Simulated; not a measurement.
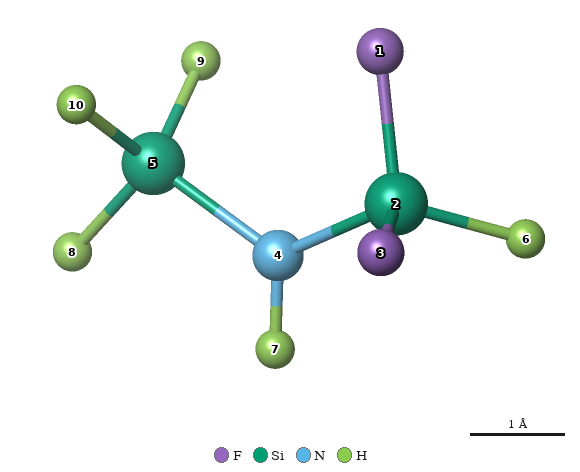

Starting structure of Si2NH5F2. A ball-and-stick model, seen at a tilt.

The start comes from PBE-D4/def2-SVP.

Method: RKS PBE0-D4/def2-TZVP.

The input:
```yaml
crystal:
  periodic: [false, false, false]
  atoms:
    - {symbol: F, position_ang: [-0.677917, 0.122748, 1.973853]}
    - {symbol: Si, position_ang: [-0.773176, 1.163235, 0.722066]}
    - {symbol: F, position_ang: [0.106631, 2.472997, 1.129034]}
    - {symbol: N, position_ang: [-0.113187, 0.303137, -0.608511]}
    - {symbol: Si, position_ang: [0.719759, -1.258596, -0.534939]}
    - {symbol: H, position_ang: [-2.172346, 1.636839, 0.539713]}
    - {symbol: H, position_ang: [-0.150662, 0.743206, -1.532425]}
    - {symbol: H, position_ang: [1.153386, -1.563265, -1.941033]}
    - {symbol: H, position_ang: [-0.192311, -2.347851, -0.046185]}
    - {symbol: H, position_ang: [1.924923, -1.211951, 0.361628]}
basis:
  gaussian: {orbitals: def2-TZVP}
hamiltonian: {xc: pbe0, dispersion: d4}
relax: {f_tol: 0.005, max_steps: 150}
```

Launched with:
```bash
dft run in.yaml --threads 4 --pin off --events-out ev --progress --plain --max-ram 10444MiB
```

**What does the optimiser find from here?**

The energy falls by 0.130 eV in 67 accepted moves (77 points after the start). The largest force component goes from 1.1 to 0.0026 eV/Å. The line search rejected the trial steps at points 26, 32, 33, 36, 38, 47, 48, 51 and more of the run, counted from 0. The forces were under the threshold at step 8 (counted from 0), but the run went on from there. H7 moves most after the best rigid fit: 1.85 Å. Largest moves by element: H 1.85 Å, F 1.59 Å, N 0.74 Å, Si 0.23 Å. Near-neighbour distances that change, for instance: F1–Si2 1.631 → 1.588 Å, N4–Si5 1.772 → 1.735 Å, Si2–N4 1.716 → 1.693 Å, Si2–H6 1.488 → 1.469 Å. Among the angles between lasting bonds that change: F1–Si2–N4 104.7° → 112.2°, N4–Si5–H8 106.0° → 110.9°, N4–Si5–H9 111.5° → 106.8°. Among other motions, groups turn about Si2–N4 by about 120°, N4–Si5 by about 60°. The run took 3.5 min on 4 threads of Arm Neoverse V2 (shared host).

History of the run:

| step | E − E(0), eV | largest force component, eV/Å | note |
| --- | --- | --- | --- |
| 0 | 0.0000 | 1.1271 |  |
| 1 | -0.0756 | 0.6824 |  |
| 2 | -0.1037 | 0.0930 |  |
| 3 | -0.1045 | 0.0856 |  |
| 4 | -0.1050 | 0.0283 |  |
| 5 | -0.1051 | 0.0077 |  |
| 6 | -0.1052 | 0.0115 |  |
| 7 | -0.1052 | 0.0057 |  |
| 8 | -0.1052 | 0.0046 |  |
| 9 | -0.1052 | 0.0071 |  |
| 10 | -0.1053 | 0.0182 |  |
| 14 | -0.1054 | 0.0407 |  |
| 17 | -0.1058 | 0.0170 |  |
| 21 | -0.1060 | 0.0070 |  |
| 24 | -0.1060 | 0.0047 |  |
| 28 | -0.1061 | 0.0452 |  |
| 31 | -0.1063 | 0.0194 |  |
| 35 | -0.1065 | 0.0182 |  |
| 38 | -0.1067 | 0.0992 | rejected |
| 42 | -0.1080 | 0.1348 |  |
| 45 | -0.1105 | 0.1713 |  |
| 49 | -0.1122 | 0.0156 |  |
| 52 | -0.1129 | 0.1246 | rejected |
| 56 | -0.1195 | 0.0906 |  |
| 59 | -0.1240 | 0.1852 |  |
| 63 | -0.1280 | 0.0710 |  |
| 66 | -0.1290 | 0.0774 |  |
| 70 | -0.1290 | 0.1347 | rejected |
| 73 | -0.1297 | 0.0256 |  |
| 77 | -0.1297 | 0.0026 |  |

Final geometry:

```xyz
10

F    -0.3315    1.4215    2.2298
Si   -0.7764    1.0992    0.7400
F    -1.1263    2.5172    0.1183
N     0.4606    0.3634   -0.1509
Si    0.5646   -1.2773   -0.7066
H    -1.9721    0.2472    0.7767
H     1.2619    0.9467   -0.3569
H     0.7280   -1.3279   -2.1825
H    -0.7005   -1.9443   -0.3143
H     1.7168   -1.9851   -0.0904
```

After the run, drawn alike:

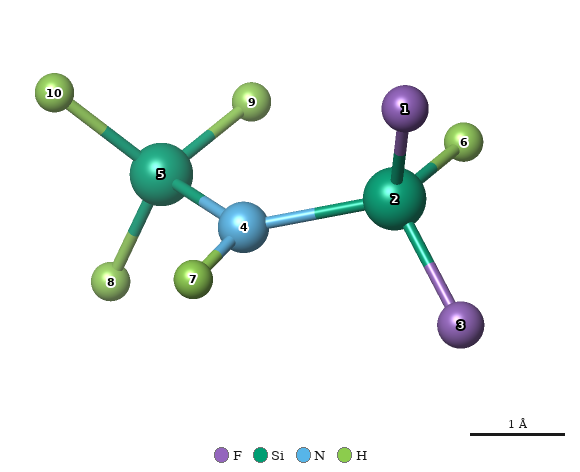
